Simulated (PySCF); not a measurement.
C6H8F6 (SMILES FC(F)(F)CCCCC(F)(F)F)

The calculation's input:

```
{"job": {"xc": "PBE0", "basis": "6-31G*", "kind": "nmr", "pop": true}, "charge": 0, "multiplicity": 1}
F      3.278458     0.556527     1.215020
C      3.156319     0.224728    -0.079246
F      3.269754     1.365896    -0.775567
F      4.230521    -0.517709    -0.386146
C      1.859850    -0.503512    -0.369185
C      0.653690     0.365678    -0.013512
C     -0.654170    -0.364231    -0.307001
C     -1.860950     0.504840     0.046881
C     -3.156500    -0.223731    -0.246755
F     -4.231904     0.518652     0.056110
F     -3.274528    -0.556581    -1.541146
F     -3.271559    -1.364454     0.450166
H      1.856340    -0.759120    -1.430177
H      1.862634    -1.425129     0.215446
H      0.695387     1.291243    -0.591109
H      0.698827     0.626761     1.045652
H     -0.695842    -1.289153     0.271540
H     -0.698853    -0.626563    -1.365869
H     -1.860322     0.759700     1.108112
H     -1.862299     1.426836    -0.537169
```

Run with:

```sh
OMP_NUM_THREADS=1 python ens_run.py task.json out
```

Geometry: GFN2-xTB.

Theory: PBE0/6-31G*, SCF density, gas phase, non-relativistic (PySCF).

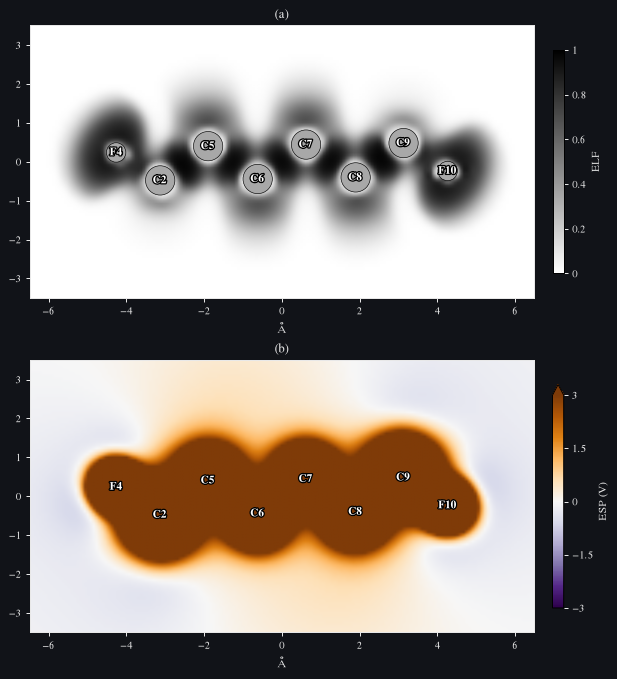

Figure 1. (a) electron localisation function; (b) electrostatic potential on the plane of atoms C2, C5 and C6. Grey discs cover the atomic cores in the ELF map.

> What does the map show?

- Atoms in the plane: C and F.
- C–F (1.34 Å): the ELF peaks at about 0.85 between the atoms: a shared but strongly polarised pair.
- C–C (1.52 Å): the ELF peaks at about 1 between the atoms, as expected for localised, covalent bonding.
- The ELF also peaks beside F10 and F4, away from the bonds: lone-pair regions.
- In this plane, outside the dense part of the molecule, the potential is most negative (−0.6 V) near F4 and F10.

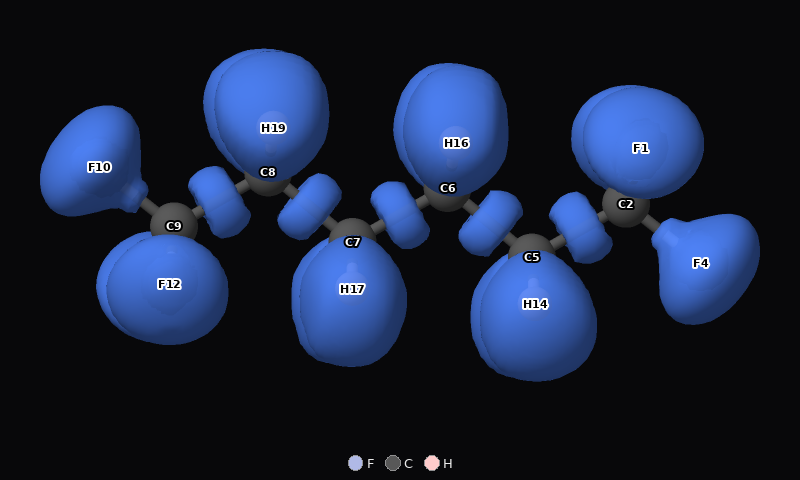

Figure 2. Isosurface of the electron localisation function at 0.75 (blue), seen across its widest extent. Core shells and regions of very low density are left out.

> Identify the bonds, lone pairs and shells in this picture.

At this value the surface marks out five regions between bonded C–C atoms (shared pairs), eight regions around hydrogen nuclei and six regions on F in which the atom's valence shell and bonds are merged.

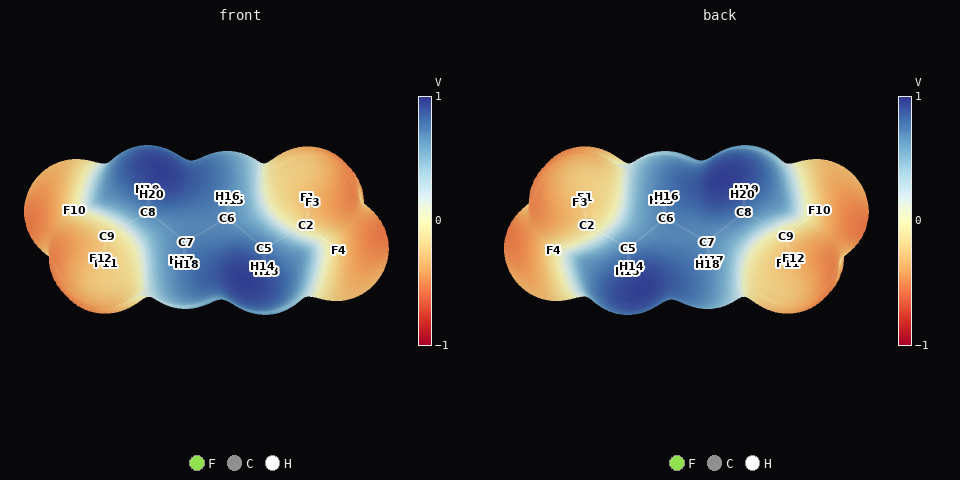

Figure 3. The electrostatic potential painted on the density surface at 0.001 e/bohr³, seen from the front and from behind; the colour scale runs from red (negative) to blue (positive).

> Describe the electrostatic potential map.

The most negative region (about −0.5 V) lies over the F atoms, the most positive (about +1.0 V) over H13, H14, H19 and H20.

> What dipole moment does the calculation give?

Its dipole moment is zero.

The PBE0/6-31G* NMR shielding run behind this (20 atoms in its input) took 2.2 min of wall time on one thread of Intel Xeon at 2.5 GHz, with a peak memory of 0.84 GiB. The host was shared, so the time is rough.
